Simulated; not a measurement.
## Run report: GeF4, molecular dynamics (part 1 of 5)

System: GeF4.
Method: RKS PBE-D4/def2-SVP.

It belongs to a series of runs on one base structure; here: dynamics from the start.

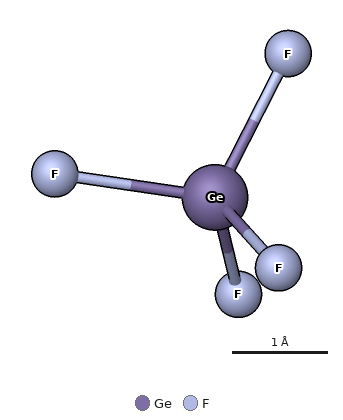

Figure 1. The input geometry (ball-and-stick view, seen at a tilt). Sticks mark near contacts. Bond lengths as drawn: F–Ge 1.72 Å.

## Summary

- outcome: finished
- mean temperature over the second half: 842 K
- trajectory: 166 steps, 332 fs
- ensemble: nvt_langevin
- temperature in the input: 1500.0 K
- time step: 2.0 fs
- potential energy (last step): −67354.5141 eV
- mean-field energy (last step): −67354.4290 eV
- largest force (length of the vector) (last step): 3.405 eV/Å
- hardware: 2 threads of Arm Neoverse V2, 24 GiB of memory available, shared host
- wall time: 2.5 min (CPU time 4.9 min)
- peak memory: 0.12 GiB

## Remarks

So short a trajectory is not equilibrated. The logged temperature at the start can lie below the typed one, since it is counted over all degrees of freedom. The temperature stays far from the 1500 K of the thermostat over the second half: the run isn't equilibrated.

## Input
```yaml
crystal:
  periodic: [false, false, false]
  atoms:
    - { symbol: Ge, position_ang: [0.000314, 0.0, 0.000356] }
    - { symbol: F, position_ang: [0.000126, 0.0, 1.720274] }
    - { symbol: F, position_ang: [1.621941, 0.0, -0.572742] }
    - { symbol: F, position_ang: [-0.81039, 1.404309, -0.573044] }
    - { symbol: F, position_ang: [-0.81039, -1.404309, -0.573044] }
basis:
  gaussian: { orbitals: def2-SVP }
hamiltonian:
  xc: pbe
  dispersion: d4
md:
  timestep: 2.0
  n_steps: 166
  ensemble: nvt_langevin
  temperature: 1500.0
  initial_velocities: maxwell_boltzmann
  seed: 582833
  friction: 0.001
```

Launch command:
```bash
dft run input.yaml --threads 2 --pin off --max-ram 3072MiB --backend cpu --events-out ev --progress --plain --runs-dir out
```

## Output
```
Engine: dft, aarch64-unknown-linux-gnu
Functional definition: PBE
  parameter kappa = 0.804
  parameter beta = 0.06672455060314922
  exchange = pbe_x(kappa = kappa, mu = beta*pi^2/3)
  correlation = pbe_c(beta = beta)
943 factors; their error is unknown
mean field evaluation 1: about -67348.8952 eV, gradient 6.4e1 eV
mean field evaluation 2: about -67327.1670 eV, gradient 1.4e2 eV
mean field evaluation 4: about -67355.0200 eV, gradient 1.3e0 eV
mean field evaluation 8: about -67354.9540 eV, gradient 3.3e-2 eV
mean field -67354.95396924 eV, -2475.2489035421 hartree, gradient 2.8e-5 eV, S^2 0.000000; 0 other end points of the search recorded, 0 dependent functions left out
the calculation of the forces begins
reference -67354.95399674 eV, -2475.2489045526 hartree; 34, 34 occupied and 54, 54 virtual orbitals, 943 factors
md step     0: t =     0.00 fs  T =  1200.0 K  F+E_penalty+E_count = -67355.03921985 eV  E_kin = 0.775560 eV  (24 SCF iters)
these checks for a lower state are left out or cut short: starts, cluster_reference, orbital_swaps, neighbouring_geometries, increment
943 factors; their error is unknown
mean field evaluation 16: about -67355.0091 eV, gradient 1.6e-2 eV
mean field -67354.94112568 eV, -2475.2484315498 hartree, gradient 3.1e-5 eV, S^2 0.000000; 0 other end points of the search recorded, 0 dependent functions left out
the calculation of the forces begins
reference -67354.94115311 eV, -2475.2484325579 hartree; 34, 34 occupied and 54, 54 virtual orbitals, 943 factors
md step     1: t =     2.00 fs  T =  1156.1 K  F+E_penalty+E_count = -67355.02622561 eV  E_kin = 0.747201 eV  (24 SCF iters)
[... from here on the SCF iterations and repeated set-up lines of each step are left out, up to the last step ...]
md step     2: t =     4.00 fs  T =  1035.1 K  F+E_penalty+E_count = -67354.99223732 eV  E_kin = 0.668987 eV  (24 SCF iters)
md step     3: t =     6.00 fs  T =  1011.8 K  F+E_penalty+E_count = -67354.94655932 eV  E_kin = 0.653925 eV  (24 SCF iters)
md step     4: t =     8.00 fs  T =   940.2 K  F+E_penalty+E_count = -67354.89540636 eV  E_kin = 0.607655 eV  (24 SCF iters)
md step     5: t =    10.00 fs  T =   867.6 K  F+E_penalty+E_count = -67354.84593036 eV  E_kin = 0.560753 eV  (25 SCF iters)
md step     6: t =    12.00 fs  T =   796.1 K  F+E_penalty+E_count = -67354.80080568 eV  E_kin = 0.514542 eV  (24 SCF iters)
md step     7: t =    14.00 fs  T =   673.0 K  F+E_penalty+E_count = -67354.76004272 eV  E_kin = 0.434957 eV  (24 SCF iters)
md step     8: t =    16.00 fs  T =   651.5 K  F+E_penalty+E_count = -67354.72282333 eV  E_kin = 0.421071 eV  (24 SCF iters)
md step     9: t =    18.00 fs  T =   604.9 K  F+E_penalty+E_count = -67354.69214924 eV  E_kin = 0.390964 eV  (24 SCF iters)
md step    10: t =    20.00 fs  T =   595.3 K  F+E_penalty+E_count = -67354.66896923 eV  E_kin = 0.384749 eV  (24 SCF iters)
md step    11: t =    22.00 fs  T =   615.3 K  F+E_penalty+E_count = -67354.64727168 eV  E_kin = 0.397655 eV  (24 SCF iters)
md step    12: t =    24.00 fs  T =   582.8 K  F+E_penalty+E_count = -67354.62243110 eV  E_kin = 0.376660 eV  (25 SCF iters)
md step    13: t =    26.00 fs  T =   578.1 K  F+E_penalty+E_count = -67354.59182350 eV  E_kin = 0.373645 eV  (25 SCF iters)
md step    14: t =    28.00 fs  T =   567.4 K  F+E_penalty+E_count = -67354.55206875 eV  E_kin = 0.366732 eV  (25 SCF iters)
md step    15: t =    30.00 fs  T =   483.6 K  F+E_penalty+E_count = -67354.50958567 eV  E_kin = 0.312541 eV  (26 SCF iters)
md step    16: t =    32.00 fs  T =   482.9 K  F+E_penalty+E_count = -67354.47245118 eV  E_kin = 0.312085 eV  (25 SCF iters)
md step    17: t =    34.00 fs  T =   467.1 K  F+E_penalty+E_count = -67354.44575918 eV  E_kin = 0.301883 eV  (25 SCF iters)
md step    18: t =    36.00 fs  T =   486.1 K  F+E_penalty+E_count = -67354.43889083 eV  E_kin = 0.314144 eV  (25 SCF iters)
md step    19: t =    38.00 fs  T =   512.1 K  F+E_penalty+E_count = -67354.45348955 eV  E_kin = 0.330949 eV  (25 SCF iters)
md step    20: t =    40.00 fs  T =   570.3 K  F+E_penalty+E_count = -67354.49002119 eV  E_kin = 0.368602 eV  (25 SCF iters)
md step    21: t =    42.00 fs  T =   615.1 K  F+E_penalty+E_count = -67354.54354992 eV  E_kin = 0.397546 eV  (24 SCF iters)
md step    22: t =    44.00 fs  T =   675.5 K  F+E_penalty+E_count = -67354.60468920 eV  E_kin = 0.436588 eV  (24 SCF iters)
md step    23: t =    46.00 fs  T =   745.9 K  F+E_penalty+E_count = -67354.66527268 eV  E_kin = 0.482043 eV  (24 SCF iters)
md step    24: t =    48.00 fs  T =   833.0 K  F+E_penalty+E_count = -67354.71602956 eV  E_kin = 0.538344 eV  (24 SCF iters)
md step    25: t =    50.00 fs  T =   917.8 K  F+E_penalty+E_count = -67354.75040414 eV  E_kin = 0.593175 eV  (25 SCF iters)
md step    26: t =    52.00 fs  T =   967.2 K  F+E_penalty+E_count = -67354.76510980 eV  E_kin = 0.625126 eV  (25 SCF iters)
md step    27: t =    54.00 fs  T =   975.3 K  F+E_penalty+E_count = -67354.76425545 eV  E_kin = 0.630305 eV  (25 SCF iters)
md step    28: t =    56.00 fs  T =   973.0 K  F+E_penalty+E_count = -67354.75446467 eV  E_kin = 0.628866 eV  (25 SCF iters)
md step    29: t =    58.00 fs  T =   993.1 K  F+E_penalty+E_count = -67354.73821549 eV  E_kin = 0.641846 eV  (25 SCF iters)
md step    30: t =    60.00 fs  T =   986.9 K  F+E_penalty+E_count = -67354.72013367 eV  E_kin = 0.637816 eV  (25 SCF iters)
md step    31: t =    62.00 fs  T =   922.3 K  F+E_penalty+E_count = -67354.70601461 eV  E_kin = 0.596114 eV  (25 SCF iters)
md step    32: t =    64.00 fs  T =   860.0 K  F+E_penalty+E_count = -67354.69917335 eV  E_kin = 0.555790 eV  (26 SCF iters)
md step    33: t =    66.00 fs  T =   823.9 K  F+E_penalty+E_count = -67354.70390233 eV  E_kin = 0.532461 eV  (26 SCF iters)
md step    34: t =    68.00 fs  T =   791.6 K  F+E_penalty+E_count = -67354.71763313 eV  E_kin = 0.511584 eV  (25 SCF iters)
md step    35: t =    70.00 fs  T =   883.4 K  F+E_penalty+E_count = -67354.73543708 eV  E_kin = 0.570938 eV  (25 SCF iters)
md step    36: t =    72.00 fs  T =   845.2 K  F+E_penalty+E_count = -67354.75170819 eV  E_kin = 0.546248 eV  (25 SCF iters)
md step    37: t =    74.00 fs  T =   895.7 K  F+E_penalty+E_count = -67354.76438764 eV  E_kin = 0.578876 eV  (25 SCF iters)
md step    38: t =    76.00 fs  T =   911.3 K  F+E_penalty+E_count = -67354.76952295 eV  E_kin = 0.588972 eV  (26 SCF iters)
md step    39: t =    78.00 fs  T =   892.3 K  F+E_penalty+E_count = -67354.76289620 eV  E_kin = 0.576711 eV  (25 SCF iters)
md step    40: t =    80.00 fs  T =   897.7 K  F+E_penalty+E_count = -67354.74489076 eV  E_kin = 0.580166 eV  (25 SCF iters)
md step    41: t =    82.00 fs  T =   861.7 K  F+E_penalty+E_count = -67354.71679622 eV  E_kin = 0.556936 eV  (25 SCF iters)
md step    42: t =    84.00 fs  T =   708.8 K  F+E_penalty+E_count = -67354.68657401 eV  E_kin = 0.458092 eV  (24 SCF iters)
md step    43: t =    86.00 fs  T =   694.1 K  F+E_penalty+E_count = -67354.66001431 eV  E_kin = 0.448611 eV  (24 SCF iters)
md step    44: t =    88.00 fs  T =   700.0 K  F+E_penalty+E_count = -67354.64037777 eV  E_kin = 0.452442 eV  (24 SCF iters)
md step    45: t =    90.00 fs  T =   682.7 K  F+E_penalty+E_count = -67354.62926630 eV  E_kin = 0.441224 eV  (24 SCF iters)
md step    46: t =    92.00 fs  T =   666.8 K  F+E_penalty+E_count = -67354.62869603 eV  E_kin = 0.430937 eV  (24 SCF iters)
md step    47: t =    94.00 fs  T =   651.7 K  F+E_penalty+E_count = -67354.63922968 eV  E_kin = 0.421169 eV  (24 SCF iters)
md step    48: t =    96.00 fs  T =   642.5 K  F+E_penalty+E_count = -67354.65556135 eV  E_kin = 0.415264 eV  (24 SCF iters)
md step    49: t =    98.00 fs  T =   751.3 K  F+E_penalty+E_count = -67354.67295892 eV  E_kin = 0.485536 eV  (24 SCF iters)
md step    50: t =   100.00 fs  T =   770.8 K  F+E_penalty+E_count = -67354.68610105 eV  E_kin = 0.498139 eV  (24 SCF iters)
md step    51: t =   102.00 fs  T =   764.7 K  F+E_penalty+E_count = -67354.69429338 eV  E_kin = 0.494226 eV  (24 SCF iters)
md step    52: t =   104.00 fs  T =   751.2 K  F+E_penalty+E_count = -67354.69819242 eV  E_kin = 0.485482 eV  (25 SCF iters)
md step    53: t =   106.00 fs  T =   767.5 K  F+E_penalty+E_count = -67354.70223908 eV  E_kin = 0.496016 eV  (25 SCF iters)
md step    54: t =   108.00 fs  T =   838.9 K  F+E_penalty+E_count = -67354.71292237 eV  E_kin = 0.542177 eV  (24 SCF iters)
md step    55: t =   110.00 fs  T =   859.4 K  F+E_penalty+E_count = -67354.72721289 eV  E_kin = 0.555418 eV  (25 SCF iters)
md step    56: t =   112.00 fs  T =   874.3 K  F+E_penalty+E_count = -67354.73997801 eV  E_kin = 0.565081 eV  (24 SCF iters)
md step    57: t =   114.00 fs  T =   849.3 K  F+E_penalty+E_count = -67354.75303570 eV  E_kin = 0.548888 eV  (24 SCF iters)
md step    58: t =   116.00 fs  T =   930.2 K  F+E_penalty+E_count = -67354.76967209 eV  E_kin = 0.601216 eV  (24 SCF iters)
md step    59: t =   118.00 fs  T =   932.5 K  F+E_penalty+E_count = -67354.78855223 eV  E_kin = 0.602671 eV  (24 SCF iters)
md step    60: t =   120.00 fs  T =  1009.1 K  F+E_penalty+E_count = -67354.80431603 eV  E_kin = 0.652194 eV  (25 SCF iters)
md step    61: t =   122.00 fs  T =  1010.6 K  F+E_penalty+E_count = -67354.81173352 eV  E_kin = 0.653173 eV  (25 SCF iters)
md step    62: t =   124.00 fs  T =  1028.7 K  F+E_penalty+E_count = -67354.81082949 eV  E_kin = 0.664827 eV  (25 SCF iters)
md step    63: t =   126.00 fs  T =  1063.5 K  F+E_penalty+E_count = -67354.80431750 eV  E_kin = 0.687366 eV  (25 SCF iters)
md step    64: t =   128.00 fs  T =  1073.9 K  F+E_penalty+E_count = -67354.79344423 eV  E_kin = 0.694059 eV  (24 SCF iters)
md step    65: t =   130.00 fs  T =  1031.8 K  F+E_penalty+E_count = -67354.77983883 eV  E_kin = 0.666859 eV  (25 SCF iters)
md step    66: t =   132.00 fs  T =   984.6 K  F+E_penalty+E_count = -67354.76568565 eV  E_kin = 0.636335 eV  (24 SCF iters)
md step    67: t =   134.00 fs  T =   953.9 K  F+E_penalty+E_count = -67354.75375237 eV  E_kin = 0.616511 eV  (25 SCF iters)
md step    68: t =   136.00 fs  T =   957.6 K  F+E_penalty+E_count = -67354.74811041 eV  E_kin = 0.618909 eV  (26 SCF iters)
md step    69: t =   138.00 fs  T =   948.6 K  F+E_penalty+E_count = -67354.74424972 eV  E_kin = 0.613110 eV  (25 SCF iters)
md step    70: t =   140.00 fs  T =   926.1 K  F+E_penalty+E_count = -67354.73370396 eV  E_kin = 0.598514 eV  (25 SCF iters)
md step    71: t =   142.00 fs  T =   853.7 K  F+E_penalty+E_count = -67354.71067627 eV  E_kin = 0.551725 eV  (24 SCF iters)
md step    72: t =   144.00 fs  T =   857.5 K  F+E_penalty+E_count = -67354.67509277 eV  E_kin = 0.554199 eV  (24 SCF iters)
md step    73: t =   146.00 fs  T =   769.7 K  F+E_penalty+E_count = -67354.62974366 eV  E_kin = 0.497463 eV  (26 SCF iters)
md step    74: t =   148.00 fs  T =   714.8 K  F+E_penalty+E_count = -67354.58440171 eV  E_kin = 0.461995 eV  (25 SCF iters)
md step    75: t =   150.00 fs  T =   655.4 K  F+E_penalty+E_count = -67354.54674074 eV  E_kin = 0.423568 eV  (26 SCF iters)
md step    76: t =   152.00 fs  T =   652.0 K  F+E_penalty+E_count = -67354.52867390 eV  E_kin = 0.421405 eV  (26 SCF iters)
md step    77: t =   154.00 fs  T =   658.3 K  F+E_penalty+E_count = -67354.53257899 eV  E_kin = 0.425432 eV  (27 SCF iters)
md step    78: t =   156.00 fs  T =   651.6 K  F+E_penalty+E_count = -67354.55109037 eV  E_kin = 0.421102 eV  (27 SCF iters)
md step    79: t =   158.00 fs  T =   673.9 K  F+E_penalty+E_count = -67354.57320479 eV  E_kin = 0.435552 eV  (26 SCF iters)
md step    80: t =   160.00 fs  T =   651.5 K  F+E_penalty+E_count = -67354.58735083 eV  E_kin = 0.421049 eV  (26 SCF iters)
md step    81: t =   162.00 fs  T =   631.2 K  F+E_penalty+E_count = -67354.58937985 eV  E_kin = 0.407954 eV  (25 SCF iters)
md step    82: t =   164.00 fs  T =   620.0 K  F+E_penalty+E_count = -67354.58124552 eV  E_kin = 0.400700 eV  (27 SCF iters)
md step    83: t =   166.00 fs  T =   573.0 K  F+E_penalty+E_count = -67354.57057597 eV  E_kin = 0.370302 eV  (25 SCF iters)
md step    84: t =   168.00 fs  T =   498.7 K  F+E_penalty+E_count = -67354.56338754 eV  E_kin = 0.322282 eV  (26 SCF iters)
md step    85: t =   170.00 fs  T =   495.4 K  F+E_penalty+E_count = -67354.56735638 eV  E_kin = 0.320203 eV  (25 SCF iters)
md step    86: t =   172.00 fs  T =   537.5 K  F+E_penalty+E_count = -67354.58972689 eV  E_kin = 0.347393 eV  (26 SCF iters)
md step    87: t =   174.00 fs  T =   581.2 K  F+E_penalty+E_count = -67354.63153397 eV  E_kin = 0.375647 eV  (25 SCF iters)
md step    88: t =   176.00 fs  T =   673.6 K  F+E_penalty+E_count = -67354.68774711 eV  E_kin = 0.435379 eV  (25 SCF iters)
md step    89: t =   178.00 fs  T =   776.6 K  F+E_penalty+E_count = -67354.75334536 eV  E_kin = 0.501925 eV  (25 SCF iters)
md step    90: t =   180.00 fs  T =   855.7 K  F+E_penalty+E_count = -67354.81860002 eV  E_kin = 0.553017 eV  (24 SCF iters)
md step    91: t =   182.00 fs  T =   986.2 K  F+E_penalty+E_count = -67354.87161333 eV  E_kin = 0.637381 eV  (24 SCF iters)
md step    92: t =   184.00 fs  T =  1011.6 K  F+E_penalty+E_count = -67354.90284283 eV  E_kin = 0.653797 eV  (24 SCF iters)
md step    93: t =   186.00 fs  T =  1001.1 K  F+E_penalty+E_count = -67354.91232618 eV  E_kin = 0.647038 eV  (24 SCF iters)
md step    94: t =   188.00 fs  T =   968.2 K  F+E_penalty+E_count = -67354.90751252 eV  E_kin = 0.625732 eV  (24 SCF iters)
md step    95: t =   190.00 fs  T =   921.1 K  F+E_penalty+E_count = -67354.89701088 eV  E_kin = 0.595309 eV  (24 SCF iters)
md step    96: t =   192.00 fs  T =   964.1 K  F+E_penalty+E_count = -67354.89256309 eV  E_kin = 0.623079 eV  (25 SCF iters)
md step    97: t =   194.00 fs  T =   933.1 K  F+E_penalty+E_count = -67354.90001977 eV  E_kin = 0.603084 eV  (25 SCF iters)
md step    98: t =   196.00 fs  T =   929.1 K  F+E_penalty+E_count = -67354.91942941 eV  E_kin = 0.600474 eV  (25 SCF iters)
md step    99: t =   198.00 fs  T =   936.1 K  F+E_penalty+E_count = -67354.94582124 eV  E_kin = 0.605018 eV  (26 SCF iters)
md step   100: t =   200.00 fs  T =   972.5 K  F+E_penalty+E_count = -67354.96741937 eV  E_kin = 0.628543 eV  (25 SCF iters)
md step   101: t =   202.00 fs  T =   968.8 K  F+E_penalty+E_count = -67354.97368008 eV  E_kin = 0.626116 eV  (24 SCF iters)
md step   102: t =   204.00 fs  T =   995.1 K  F+E_penalty+E_count = -67354.95779138 eV  E_kin = 0.643140 eV  (24 SCF iters)
md step   103: t =   206.00 fs  T =   983.3 K  F+E_penalty+E_count = -67354.91635060 eV  E_kin = 0.635530 eV  (24 SCF iters)
md step   104: t =   208.00 fs  T =   881.7 K  F+E_penalty+E_count = -67354.85355949 eV  E_kin = 0.569872 eV  (25 SCF iters)
md step   105: t =   210.00 fs  T =   800.5 K  F+E_penalty+E_count = -67354.77652623 eV  E_kin = 0.517335 eV  (25 SCF iters)
md step   106: t =   212.00 fs  T =   676.0 K  F+E_penalty+E_count = -67354.69593553 eV  E_kin = 0.436917 eV  (25 SCF iters)
md step   107: t =   214.00 fs  T =   586.4 K  F+E_penalty+E_count = -67354.63005914 eV  E_kin = 0.378981 eV  (26 SCF iters)
md step   108: t =   216.00 fs  T =   493.2 K  F+E_penalty+E_count = -67354.58904298 eV  E_kin = 0.318725 eV  (25 SCF iters)
md step   109: t =   218.00 fs  T =   439.6 K  F+E_penalty+E_count = -67354.57688931 eV  E_kin = 0.284102 eV  (25 SCF iters)
md step   110: t =   220.00 fs  T =   432.1 K  F+E_penalty+E_count = -67354.58927070 eV  E_kin = 0.279269 eV  (25 SCF iters)
md step   111: t =   222.00 fs  T =   462.7 K  F+E_penalty+E_count = -67354.61688695 eV  E_kin = 0.299066 eV  (24 SCF iters)
md step   112: t =   224.00 fs  T =   540.9 K  F+E_penalty+E_count = -67354.64605758 eV  E_kin = 0.349561 eV  (25 SCF iters)
md step   113: t =   226.00 fs  T =   611.2 K  F+E_penalty+E_count = -67354.66400890 eV  E_kin = 0.395007 eV  (26 SCF iters)
md step   114: t =   228.00 fs  T =   552.1 K  F+E_penalty+E_count = -67354.66509100 eV  E_kin = 0.356817 eV  (25 SCF iters)
md step   115: t =   230.00 fs  T =   540.6 K  F+E_penalty+E_count = -67354.65018060 eV  E_kin = 0.349376 eV  (25 SCF iters)
md step   116: t =   232.00 fs  T =   572.2 K  F+E_penalty+E_count = -67354.62362224 eV  E_kin = 0.369795 eV  (26 SCF iters)
md step   117: t =   234.00 fs  T =   552.9 K  F+E_penalty+E_count = -67354.59428156 eV  E_kin = 0.357317 eV  (26 SCF iters)
md step   118: t =   236.00 fs  T =   587.7 K  F+E_penalty+E_count = -67354.57543138 eV  E_kin = 0.379827 eV  (26 SCF iters)
md step   119: t =   238.00 fs  T =   600.8 K  F+E_penalty+E_count = -67354.57627149 eV  E_kin = 0.388295 eV  (26 SCF iters)
md step   120: t =   240.00 fs  T =   645.0 K  F+E_penalty+E_count = -67354.60282472 eV  E_kin = 0.416869 eV  (25 SCF iters)
md step   121: t =   242.00 fs  T =   749.7 K  F+E_penalty+E_count = -67354.65706510 eV  E_kin = 0.484508 eV  (25 SCF iters)
md step   122: t =   244.00 fs  T =   940.6 K  F+E_penalty+E_count = -67354.73056286 eV  E_kin = 0.607878 eV  (25 SCF iters)
md step   123: t =   246.00 fs  T =  1054.7 K  F+E_penalty+E_count = -67354.80720070 eV  E_kin = 0.681676 eV  (24 SCF iters)
md step   124: t =   248.00 fs  T =  1114.2 K  F+E_penalty+E_count = -67354.87081691 eV  E_kin = 0.720105 eV  (24 SCF iters)
```
